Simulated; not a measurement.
## Run report: TaO₃, single-point calculation

The run: single-point calculation of TaO₃ (Pm-3m, 4 atoms in the cell). Method and program: DFT, PBE, plane waves, PAW, no spin polarisation.

The structure was made by a generator, so it may or may not be a known phase. Some settings of this run were made unusual or wrong on purpose. Figures and captions count atoms from 1; the log counts them from 0 in places.

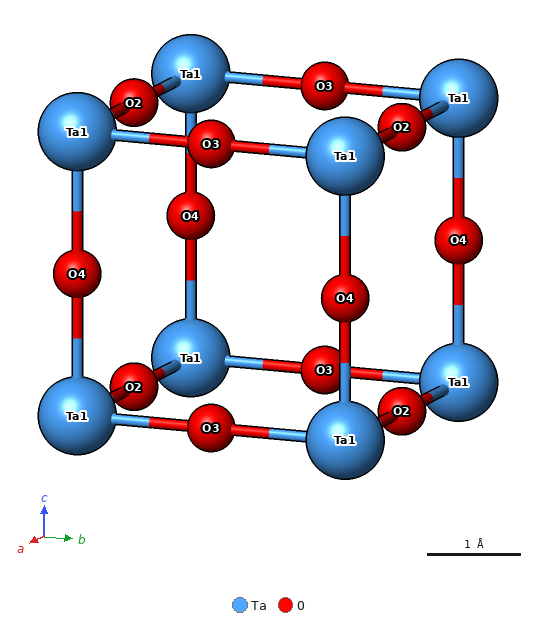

**Figure 1.** The input geometry (ball-and-stick view of the cell of the calculation, seen slightly off an axis; atoms are numbered from 1 in the order of the input). Near neighbours in the crystal (not all of them lie inside the picture): Ta has 6 O at 1.58 Å; O has 2 Ta at 1.58 Å.

## Input file
```yaml
crystal:
  lattice:
    - [3.16117491, 0.0, 0.0]
    - [0.0, 3.16117491, 0.0]
    - [0.0, 0.0, 3.16117491]
  atoms:
    - { symbol: Ta, position: [0.0, 0.0, 0.0] }
    - { symbol: O, position: [0.5, 0.0, 0.0] }
    - { symbol: O, position: [0.0, 0.5, 0.0] }
    - { symbol: O, position: [0.0, 0.0, 0.5] }
basis:
  ecutwfc: 420
kpoints:
  mp_grid: { grid: [12, 12, 12] }
hamiltonian:
  xc: pbe
scf:
  occupations: { method: gaussian, width: 0.1 }
  max_iter: 75
output:
  forces: true
  eigenvalues: true
  stress: true
```

Launch command:
```bash
dft run input.yaml --threads 1 --pin off --max-ram 2560MiB --backend cpu --events-out ev --progress --plain --runs-dir out
```

## The program's output
```
Engine: dft, aarch64-unknown-linux-gnu
Pseudopotentials: kind: paw
Pseudopotential: Ta, paw, valence charge 13, recommended cutoff 420 eV (normal), Ta.paw
Pseudopotential: O, paw, valence charge 6, recommended cutoff 420 eV (normal), O.paw
Functional definition: PBE
  parameter kappa = 0.804
  parameter beta = 0.06672455060314922
  exchange = pbe_x(kappa = kappa, mu = beta*pi^2/3)
  correlation = pbe_c(beta = beta)
Crystal: 4 atoms, lattice volume = 31.590 Å³
Basis set: ecut = 420 eV, 619 PW (Γ), exchange–correlation on 48×48×48 points (8 copies of the dense FFT grid, shifted against one another)
Bands: 20, of which v1, the nominal top of the filled ones, is band 16 counted from 1 (15 counted from 0)
Symmetry: 48 space group operations
Space group: Pm-3m (ITA 221), of the structure as read, at distance tolerance 3.2e-5 Å
k-points: 84 of 1728
Non-local potential: Ta, projectors of the file, l = 0: 3, l = 1: 2, l = 2: 2, l = 3: 1
Non-local potential: O, projectors of the file, l = 0: 2, l = 1: 2, l = 2: 1
PAW form: soft (Blöchl's): semilocal exchange-correlation on the pseudo side does not see the compensation charge
PAW one-centre angular grid: Ta, 590 points (default); XC on 64 Gauss nodes
PAW one-centre angular grid: O, 110 points (default); XC on 64 Gauss nodes
Initial density: superposition of atomic densities (neutral atoms: chi_scale 0, normalization atom), corrected by the library's trained network
Initial wavefunctions: pseudopotential atomic-orbital guess
Functional: x = pbe(κ = 0.804, μ = 0.2195149727645171), c = pbe(β = 0.06672455060314922)
SCF iter   1: F=—  HF=-11611.962165 eV  |F-HF|=—  |Δ(HF+E_count)|=         —  Δρ=3.41e-2  dr2=1.57e-1  ethr=1.77e-3  ⟨swp⟩=5.8  Hψ=8403  notcnv=0
preconditioner: auto → LDOS  [metal: Δε(μ)=0.066 eV  Ē_g=16.061 eV  σ=0.100 eV  W_gap=0.34  n_scr=6 (ndim 8)  ℏωp=31.7 eV  f_vac=0.061  D(μ)=3.70/eV (n_scr^D=56)  β→1.0]
SCF iter   2: F=—  HF=-11611.957743 eV  |F-HF|=—  |Δ(HF+E_count)|=   4.42e-3  Δρ=1.29e-2  dr2=1.66e-2  ethr=5.08e-4  ⟨swp⟩=2.7  Hψ=3525  notcnv=0  defer=28
SCF iter   3: F=—  HF=-11611.957216 eV  |F-HF|=—  |Δ(HF+E_count)|=   5.27e-4  Δρ=7.52e-3  dr2=1.06e-2  ethr=5.35e-5  ⟨swp⟩=2.8  Hψ=2980  notcnv=0  defer=28
SCF iter   4: F=—  HF=-11611.955384 eV  |F-HF|=—  |Δ(HF+E_count)|=   1.83e-3  Δρ=4.76e-3  dr2=4.50e-3  ethr=3.41e-5  ⟨swp⟩=2.0  Hψ=2556  notcnv=0  defer=28
SCF iter   5: F=—  HF=-11611.954573 eV  |F-HF|=—  |Δ(HF+E_count)|=   8.12e-4  Δρ=1.43e-3  dr2=2.85e-4  ethr=1.45e-5  ⟨swp⟩=2.1  Hψ=2618  notcnv=0  defer=28
SCF iter   6: F=—  HF=-11611.954537 eV  |F-HF|=—  |Δ(HF+E_count)|=   3.54e-5  Δρ=1.22e-4  dr2=1.80e-6  ethr=9.20e-7  ⟨swp⟩=2.1  Hψ=2812  notcnv=0  defer=28
SCF iter   7: F=—  HF=-11611.955632 eV  |F-HF|=—  |Δ(HF+E_count)|=   1.09e-3  Δρ=2.45e-5  dr2=3.85e-8  ethr=3.23e-10  ⟨swp⟩=7.1  Hψ=9741  notcnv=0
SCF iter   8: F=-11611.955632 eV  HF=-11611.955632 eV  |F-HF|=1.60e-10  |Δ(HF+E_count)|=   7.01e-9  Δρ=2.51e-6  dr2=3.54e-10  ethr=1.24e-10  ⟨swp⟩=2.2  Hψ=5905  notcnv=0
SCF 1 converged in 8 iterations: F = -11611.955632 eV  dr2 = 3.54e-10
  greatest PAW one-centre occupation: 0.999 electrons in one spin orbital (limit 2), on the Ta atom at site 0 (counted from 0), in its partial waves of l = 0
```

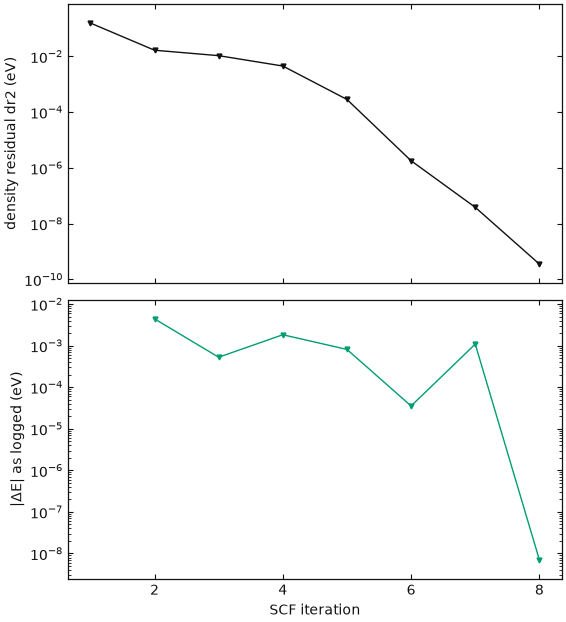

**Figure 2.** Convergence of the self-consistent field: density residual dr2 and size of the energy change against the SCF iteration. The residual falls at every step.

```
SCF converged after 8 iterations
Free energy (F): -11611.955632 eV
Harris-Foulkes:  -11611.955632 eV  (|F-HF|=1.60e-10)
Internal energy: -11611.937035 eV  (E = F + TS)
E sigma→0 (E₀):  -11611.946334 eV
Entropy (-TS):   -0.018597 eV (-4.649 meV/atom)
Fermi energy:    16.704111 eV
--- Per-component energies (eV) ---
  E_band       = -51.268871
  E_kinetic    = 980.985403
  E_local      = -2040.407772  (includes V_loc(G=0)·N_el)
  E_nonlocal   = 189.384816
  E_hartree    = 785.338494
  E_xc         = -455.682734
  E_vxc        = -507.080289  (∫ρ·V_xc dr)
  E_paw        = -8892.713386  (= ΣΔE_a)
  E_vpaw       = -244.836630  (= ΣTr[D̂ρ^β])
  E_aug_tail   = 0.008632  (compensation charges beyond the density's cutoff)
  E_ewald      = -2178.850488
  E_smearing   = -0.018597  (= −TS)
  E_closure    = 0.000000  (closes the sum)
  Σ components = -11611.955632   (vs F -11611.955632, Δ=0.00e0)
--- Forces (eV/Å), atoms counted from 1 ---
  atom   1  Ta    -0.00000000    -0.00000000    -0.00000000
  atom   2  O      0.00000000    -0.00000000     0.00000000
  atom   3  O      0.00000000     0.00000000    -0.00000000
  atom   4  O     -0.00000000     0.00000000     0.00000000
  max |Σ_I F_I| component: 2.10e-30 eV/Å
--- Stress (GPa, compression-positive) ---
      438.394534       0.000000       0.000000
        0.000000     438.394534       0.000000
       -0.000000      -0.000000     438.394534
  P = ⅓ Tr σ = 438.3945 GPa (4383.945 kbar)
--- Band table (eV; the first three rows and the last of 84) ---
  k-point 0: bands = ["-50.3545", "-19.0134", "-19.0134", "-19.0134", "-5.6969", "-5.6969", "-5.5441", "11.5566", "11.5566", "11.5566", "12.5170", "12.5170", "12.5170", "17.3197", "17.3197", "17.3197", "18.1900", "18.1900", "18.1900", "22.5907"]
  k-point 1: bands = ["-50.3534", "-19.1009", "-19.0082", "-19.0082", "-5.6906", "-5.6131", "-5.3073", "11.3740", "11.3740", "11.4628", "12.3356", "12.3356", "12.4586", "16.5777", "17.3217", "17.3217", "18.2058", "18.7494", "18.7494", "22.7793"]
  k-point 2: bands = ["-50.3505", "-19.3288", "-18.9941", "-18.9941", "-5.6731", "-5.5744", "-4.4281", "10.7642", "10.7642", "11.2129", "12.1583", "12.1583", "12.3019", "14.7103", "17.3270", "17.3270", "18.2491", "20.1006", "20.1006", "23.3070"]
  k-point 83: bands = ["-50.3071", "-19.9468", "-19.9468", "-19.9468", "1.7512", "1.7512", "1.7512", "4.8307", "4.8307", "5.2631", "5.2631", "5.2631", "9.5124", "14.8605", "14.8605", "14.8605", "22.6627", "29.1010", "29.1010", "29.1010"]
```

## Outcome

| quantity | value |
| --- | --- |
| outcome | converged |
| space group (tolerance 0.01 Å) | Pm-3m (221) |
| electrons treated | 31 |
| free energy | −11611.9556 eV |
| Fermi energy | 16.704 eV |
| gap on the k-point mesh | none (metallic) |
| pressure | 438.39 GPa |
| largest force (length of the vector) | under 0.001 eV/Å |
| hardware | 1 thread of Arm Neoverse V1, 24 GiB of memory available, shared host |
| wall time | 3.6 s |
| peak memory | 0.31 GiB |

## What went wrong

This input holds a deliberate fault: a lattice far too small (`crystal.lattice`). The atoms are squeezed together and the pressure is enormous. The run converged all the same; its numbers are those of the faulty input and shouldn't be used.
